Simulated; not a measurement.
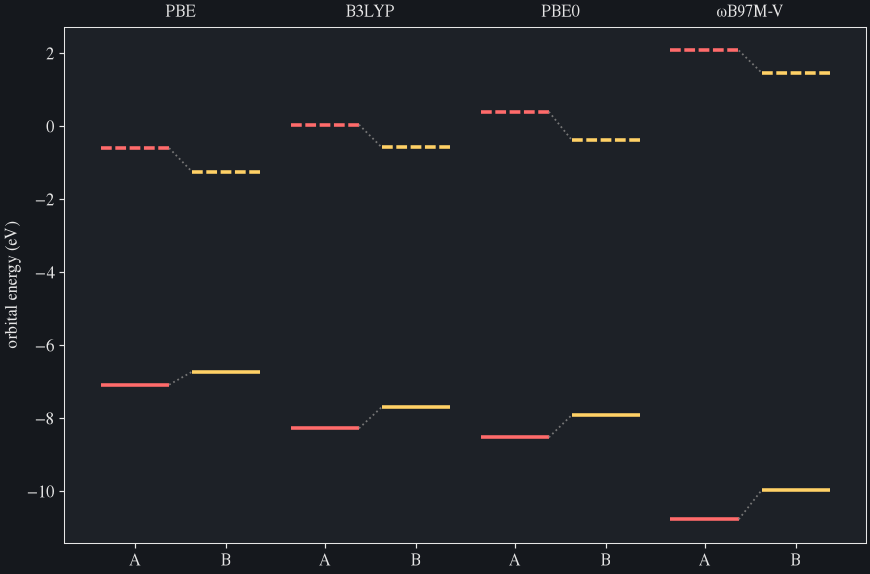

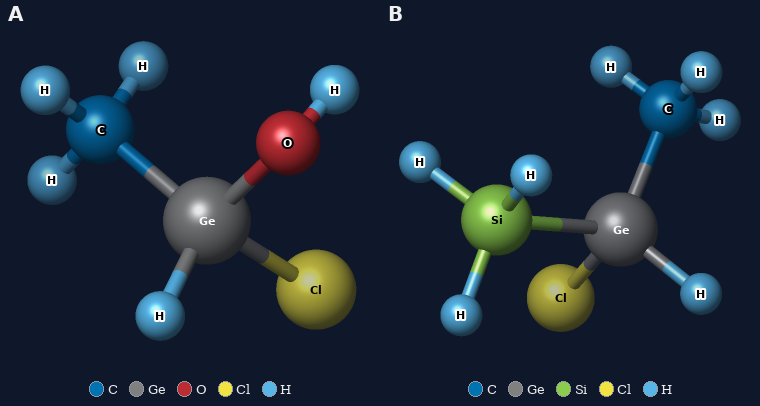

One change: A, CH₅ClGeO (SMILES [CH3][Ge@H]([OH])[Cl]), becomes B, CH₇ClGeSi (SMILES [CH3][Ge@@H]([SiH3])[Cl]). OH on Ge is replaced by SiH₃. HOMO (solid) and LUMO (dashed) computed in def2-TZVPP at PBE0-D4/def2-TZVP geometries, both minima by their frequencies, gas phase. Empty levels above zero depend strongly on the basis.

What does the change do to HOMO and LUMO?

PBE: the HOMO rises by 0.35 eV, the LUMO falls by 0.64 eV, and the separation goes from 6.48 to 5.49 eV. B3LYP: the HOMO rises by 0.58 eV, the LUMO falls by 0.62 eV, and the separation goes from 8.32 to 7.11 eV. PBE0: the HOMO rises by 0.61 eV, the LUMO falls by 0.77 eV, and the separation goes from 8.92 to 7.54 eV. ωB97M-V: the HOMO rises by 0.79 eV, the LUMO falls by 0.61 eV, and the separation goes from 12.84 to 11.44 eV.

Do the functionals agree on the effect?

They agree on the direction for both levels; the HOMO shift lies between 0.35 and 0.79 eV and the LUMO shift between −0.77 and −0.61 eV, while the separations themselves differ by up to 6.4 eV between functionals.
